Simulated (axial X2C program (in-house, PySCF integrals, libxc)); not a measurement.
# PbSi: bond curves with and without spin–orbit coupling

Aim: find the lowest determinant of PbSi, scan the bond at several levels and fit the constants, once spin-free and once with spin–orbit coupling.

Method: all-electron X2C, Pb dyall-cv3z, Si dyall-v3z; program: an in-house X2C program for linear molecules on PySCF integrals.

All values are calculated.

## (1) Input

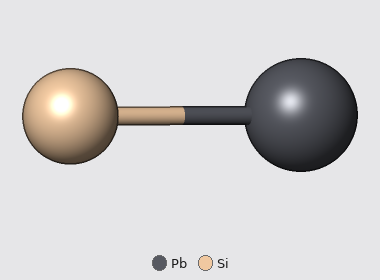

The two atoms at 2.600 Å (lead dark grey, silicon light orange).

task.json

```json
{"zs": [82, 14], "q": 0, "bas": ["dyall-cv3z", "dyall-v3z"], "levels": ["PBE0", "HF", "TPSS"], "cc": true, "r0": 2.6, "thr": -1.0, "nmax": 90, "npts": 10, "nst": 2, "ntry": 6}
```

Keys: zs atomic numbers; q charge; bas basis sets; levels methods (HF also brings MP2); cc coupled cluster on or off; r0 starting distance in Å; thr threshold in hartree for freezing inner shells (an s shell follows its p shell); nmax most natural virtual spinors; npts points asked for on the curve; nst determinants followed; ntry starts of the search.

The run is started by

```bash
$ python so2c.py task.json out
```

Spin-free means the one-electron spin-free X2C Hamiltonian; two-component (2c) means X2C with spin–orbit coupling and atomic mean-field two-electron Coulomb and Gaunt terms. Basis: Pb dyall-cv3z contracted to [12s14p10d7f1g], Si dyall-v3z contracted to [8s7p2d1f]; Gaussian nuclei, density fitting. Masses: Pb 207.977 u, Si 27.977 u.

Notation: σ, π±, δ± give the projection m of an orbital's angular momentum (0, ±1, ±2), α and β its spin, Λ and M_S the sums; ω is the projection of a spinor's total angular momentum and Ω the sum. Logs are in hartree.

The results follow Hamiltonian by Hamiltonian and level by level.

## (2) State search with PBE0

Determinants are compared with PBE0 at 2.600 Å.

Spin-free determinants:

```tsv
ΔE (eV)	state	open shells
0.00	M_S = 1, Λ = 0	beyond closed shells: π+α, π-α
0.35	M_S = 1, Λ = 1	beyond closed shells: σα, π+α, π+β, π-α
0.53	M_S = 0, Λ = 1	beyond closed shells: σβ, π+α, π+β, π-α
0.54	M_S = 0, Λ = 2	beyond closed shells: π+α, π+β
0.54	M_S = 0, Λ = 0	beyond closed shells: π+β, π-α
1.06	M_S = 2, Λ = 1	beyond closed shells: σα, 2 × π+α, π-α
1.61	M_S = 1, Λ = 1	beyond closed shells: σβ, 2 × π+α, π-α
```

Two-component determinants:

```json
{"ΔE (eV)": "0.00", "state": "Ω = 1", "open shells": "excess of +ω over −ω: ω = -1/2, ω = 3/2"}
{"ΔE (eV)": "0.22", "state": "Ω = 2", "open shells": "excess of +ω over −ω: ω = 1/2, ω = 3/2"}
{"ΔE (eV)": "0.39", "state": "Ω = 0", "open shells": "closed shell"}
{"ΔE (eV)": "0.56", "state": "Ω = 0", "open shells": "closed shell"}
{"ΔE (eV)": "1.08", "state": "Ω = 1", "open shells": "excess of +ω over −ω: 2 × ω = 1/2"}
{"ΔE (eV)": "1.63", "state": "Ω = 1", "open shells": "excess of +ω over −ω: 2 × ω = 1/2"}
{"ΔE (eV)": "1.66", "state": "Ω = 3", "open shells": "excess of +ω over −ω: 2 × ω = 3/2"}
```

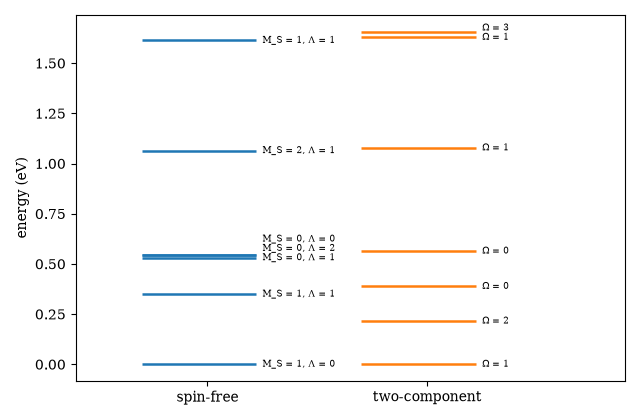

The determinants found, each set from its own lowest.

## (3) PBE0, spin-free

State followed: M_S = 1, Λ = 0 (beyond closed shells: π+α, π-α). The scan is laid around 2.550 Å, a first estimate of the minimum, and this SCF restarts from the orbitals of the search.

The SCF at the reference distance of 2.550 Å:

```text
spin-free X2C-1e  PBE0
basis functions 208  fitting functions 1158  grid points 5081
iter        total energy     max residual
   1     -21174.851075313     3.10e+01
   2     -21175.841456902     2.61e+00
   3     -21175.934785169     6.64e-01
   4     -21175.936298292     3.94e-01
   5     -21175.940749100     1.30e-01
   6     -21175.940891201     6.03e-02
   7     -21175.941501697     3.58e-02
   8     -21175.941509020     8.61e-03
   9     -21175.941511718     3.96e-03
  10     -21175.941511928     2.18e-03
  11     -21175.941511976     7.43e-05
  12     -21175.941511977     7.78e-05
  13     -21175.941511977     4.53e-06
converged
one-electron -29450.61237257  Coulomb 8452.17849867  exact exchange -102.35485327  xc functional -313.38628997  nuclear repulsion 238.23350515
```

Along the bond, energies from the lowest point:

| R (Å) | E (eV) | μ (D) | HOMO (eV) | LUMO (eV) | iterations |
| --- | --- | --- | --- | --- | --- |
| 2.219 | 0.9202 | -1.12 | -5.15 | -3.67 | 35 |
| 2.321 | 0.4115 | -1.28 | -5.18 | -3.51 | 25 |
| 2.397 | 0.1817 | -1.39 | -5.20 | -3.41 | 24 |
| 2.474 | 0.0518 | -1.49 | -5.21 | -3.31 | 20 |
| 2.550 | 0.0000 | -1.59 | -5.21 | -3.23 | 13 |
| 2.639 | 0.0159 | -1.69 | -5.20 | -3.14 | 19 |
| 2.728 | 0.0935 | -1.78 | -5.18 | -3.06 | 16 |
| 2.843 | 0.2574 | -1.88 | -5.15 | -2.98 | 18 |
| 2.983 | 0.5211 | -1.99 | -5.09 | -2.90 | 18 |
| 3.188 | 0.9657 | -2.13 | -4.99 | -2.98 | 22 |

Dipoles are positive if Si is the positive end.

Outer orbitals at the reference distance:

| symmetry | occupied | ε (eV) | atomic character |
| --- | --- | --- | --- |
| δ-α | yes | -23.55 | 100% Pb d |
| δ+α | yes | -23.55 | 100% Pb d |
| δ+β | yes | -23.42 | 100% Pb d |
| δ-β | yes | -23.42 | 100% Pb d |
| σα | yes | -23.31 | 99% Pb d |
| π-α | yes | -23.30 | 100% Pb d |
| π+α | yes | -23.30 | 100% Pb d |
| σβ | yes | -23.26 | 99% Pb d |
| π+β | yes | -23.21 | 100% Pb d |
| π-β | yes | -23.21 | 100% Pb d |
| σα | yes | -14.86 | 58% Pb s, 27% Si s, 8% Si p |
| σβ | yes | -13.85 | 64% Pb s, 22% Si s, 8% Si p |
| σα | yes | -11.13 | 49% Si s, 24% Pb s, 15% Pb p |
| σβ | yes | -10.21 | 55% Si s, 18% Pb s, 17% Pb p |
| π-α | yes | -5.88 | 52% Si p, 43% Pb p, 3% Pb d |
| π+α | yes | -5.88 | 52% Si p, 43% Pb p, 3% Pb d |
| σα | yes | -5.55 | 49% Si p, 39% Pb p, 6% Si s |
| σβ | yes | -5.21 | 50% Si p, 39% Pb p, 6% Si s |
| π+β | no | -3.23 | 57% Pb p, 40% Si p |
| π-β | no | -3.23 | 57% Pb p, 40% Si p |
| π-α | no | -2.26 | 51% Pb p, 39% Si p, 5% Pb d |
| π+α | no | -2.26 | 51% Pb p, 39% Si p, 5% Pb d |

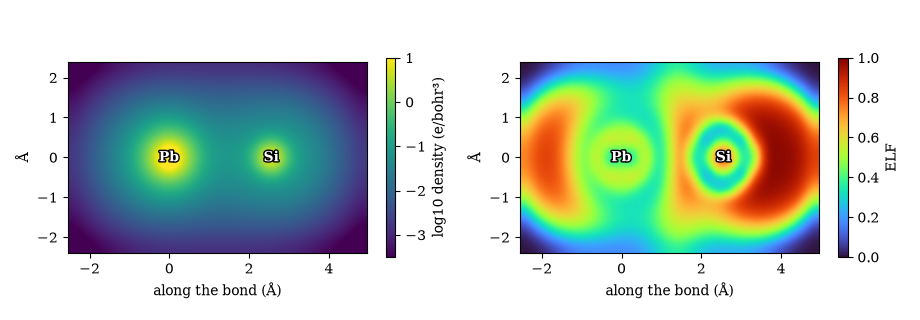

PBE0 fields in a plane through the axis, from a grid of 0.3 Å; Pb lies at z = 0 and Si at z = 2.550 Å; the ELF is damped to zero where the density is low.

Re = 2.574 Å, ωe = 325 cm⁻¹, ωexe = 0.768 cm⁻¹, Be = 0.1032 cm⁻¹, De = 2.59 eV, μ = -1.62 D.

## (4) HF, spin-free

Output at 2.550 Å:

```text
spin-free X2C-1e  HF
basis functions 208  fitting functions 1158  grid points 5081
iter        total energy     max residual
   1     -21169.619781806     6.27e-01
   2     -21169.658278290     1.58e-02
   3     -21169.659506769     2.32e-02
   4     -21169.659834208     4.19e-03
   5     -21169.659863206     4.24e-04
   6     -21169.659868397     5.79e-04
   7     -21169.659870463     2.01e-04
   8     -21169.659871428     9.53e-05
   9     -21169.659871748     1.11e-04
  10     -21169.659871807     3.20e-05
  11     -21169.659871816     7.27e-06
  12     -21169.659871817     4.39e-06
  13     -21169.659871817     1.14e-06
converged
one-electron -29450.66478831  Coulomb 8452.35390654  exact exchange -409.58249520  xc functional 0.00000000  nuclear repulsion 238.23350515
```

Re = 2.540 Å, ωe = 357 cm⁻¹, Be = 0.106 cm⁻¹, De = 0.944 eV, μ = -1.76 D.

## (5) TPSS, spin-free

The SCF at the reference distance of 2.550 Å:

```text
spin-free X2C-1e  TPSS
basis functions 208  fitting functions 1158  grid points 5081
iter        total energy     max residual
   1     -21175.541494374     2.24e-01
   2     -21175.543384113     1.15e-02
   3     -21175.543674375     6.17e-02
   4     -21175.544029599     5.68e-03
   5     -21175.544199577     2.55e-02
   6     -21175.544301539     4.30e-03
   7     -21175.544303593     6.72e-04
   8     -21175.544305191     8.07e-04
   9     -21175.544305272     1.58e-04
  10     -21175.544305288     6.10e-05
  11     -21175.544305288     2.49e-05
  12     -21175.544305288     2.70e-07
converged
one-electron -29448.48455766  Coulomb 8449.99480509  exact exchange 0.00000000  xc functional -415.28805787  nuclear repulsion 238.23350515
```

Re = 2.609 Å, ωe = 305 cm⁻¹, ωexe = 0.803 cm⁻¹, Be = 0.1004 cm⁻¹, De = 2.72 eV, μ = -1.73 D.

## (6) Correlated methods, spin-free

Correlated methods: 8 electrons correlated (frozen shells, counted by type: Pb 5 s, 4 p, 3 d, 1 f; Si 2 s, 1 p), 234 virtual spinors in MP2, 90 natural virtuals in coupled cluster.

Output of the correlated part at 2.550 Å:

```text
correlated 8  virtual 234  natural virtual 90  E(MP2) -0.141415466  MP2 remainder -0.003423215
iter   CCSD correlation   residual
   1     -0.155304353   1.24e-01
   2     -0.162439847   4.83e-02
   3     -0.162920850   1.38e-02
   4     -0.163110761   6.07e-03
   5     -0.163120949   2.27e-03
   6     -0.163115782   9.44e-04
   7     -0.163123254   4.09e-04
   8     -0.163122879   1.40e-04
   9     -0.163122689   4.50e-05
  10     -0.163122934   1.44e-05
  11     -0.163123040   6.40e-06
  12     -0.163123093   2.55e-06
  13     -0.163123094   1.02e-06
(T) -0.009420657  T1 0.0260  D1 0.0463  max T2 0.099
```

T1 in the output is the amplitude norm over the root of the electron number; divide by √2 for the Lee–Taylor value.

MP2: No constants are quoted: the points don't follow one smooth fit.

CCSD: Re = 2.589 Å, ωe = 325 cm⁻¹, ωexe = 0.783 cm⁻¹, Be = 0.102 cm⁻¹, De = 2.14 eV. T1 at Re = 0.019 (Lee–Taylor, the printed value over √2).

CCSD(T): Re = 2.607 Å, ωe = 313 cm⁻¹, ωexe = 0.837 cm⁻¹, Be = 0.1006 cm⁻¹, De = 2.31 eV. T1 at Re = 0.019 (Lee–Taylor, the printed value over √2).

## (7) A higher determinant, spin-free

State: M_S = 1, Λ = 1 (beyond closed shells: σα, π+α, π+β, π-α).

Output at the reference distance:

```text
spin-free X2C-1e  PBE0
basis functions 208  fitting functions 1158  grid points 5081
iter        total energy     max residual
   1     -21174.858083528     3.12e+01
   2     -21175.831996299     2.79e+00
   3     -21175.917379281     6.55e-01
   4     -21175.927117459     7.28e-01
   5     -21175.928400340     1.47e-01
   6     -21175.930190693     1.78e-01
   7     -21175.930433528     8.65e-02
   8     -21175.930478097     3.14e-03
   9     -21175.930479906     3.89e-03
  10     -21175.930482108     3.11e-03
  11     -21175.930484417     2.24e-03
  12     -21175.930484612     6.29e-04
  13     -21175.930484650     9.77e-05
  14     -21175.930484655     7.35e-05
  15     -21175.930484655     1.17e-05
converged
one-electron -29449.75001734  Coulomb 8451.28946661  exact exchange -102.34376337  xc functional -313.35967571  nuclear repulsion 238.23350515
```

| R (Å) | E above the lowest PBE0 point (eV) |
| --- | --- |
| 2.219 | 0.673 |
| 2.321 | 0.375 |
| 2.397 | 0.278 |
| 2.474 | 0.260 |
| 2.550 | 0.300 |
| 2.639 | 0.397 |
| 2.728 | 0.525 |
| 2.843 | 0.710 |
| 2.983 | 0.947 |

Re = 2.455 Å, ωe = 344 cm⁻¹, ωexe = 1.93 cm⁻¹, Be = 0.1134 cm⁻¹, μ = -1.42 D. Te = 0.26 eV.

## (8) The spin-free curves together

Energy (eV) of the followed determinant, spin-free, from each level's lowest point:

| R (Å) | PBE0 | HF | MP2 | CCSD | CCSD(T) | TPSS |
| --- | --- | --- | --- | --- | --- | --- |
| 2.219 | 0.920 | 0.862 | 1.024 | n/a | n/a | 1.025 |
| 2.321 | 0.412 | 0.355 | 0.474 | 0.464 | 0.508 | 0.490 |
| 2.397 | 0.182 | 0.137 | 0.220 | 0.212 | 0.246 | 0.240 |
| 2.474 | 0.052 | 0.027 | 0.070 | 0.065 | 0.088 | 0.087 |
| 2.550 | 0.000 | 0.000 | 0.001 | 0.000 | 0.011 | 0.012 |
| 2.639 | 0.016 | 0.051 | 0.000 | 0.004 | 0.000 | 0.000 |
| 2.728 | 0.094 | 0.169 | 0.062 | 0.073 | 0.053 | 0.049 |
| 2.843 | 0.257 | 0.389 | 0.212 | 0.229 | 0.186 | 0.174 |
| 2.983 | 0.521 | 0.719 | 0.518 | n/a | n/a | 0.391 |
| 3.188 | 0.966 | 1.161 | 1.262 | n/a | n/a | 0.767 |

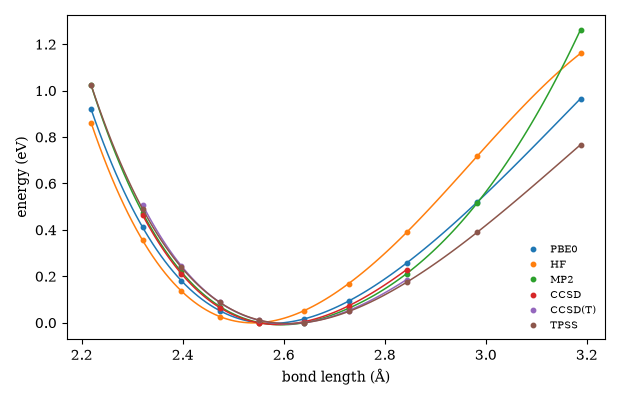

Curves of the followed state, spin-free, each from its own lowest point.

(Continued in part 2 of 2.)

Time and hardware: 13 timed runs behind this (inputs of 2 atoms) took 11 to 54 s of wall time each (median 26 s), on one thread of Arm Neoverse V1. The hosts were shared with other jobs, which can slow a run.
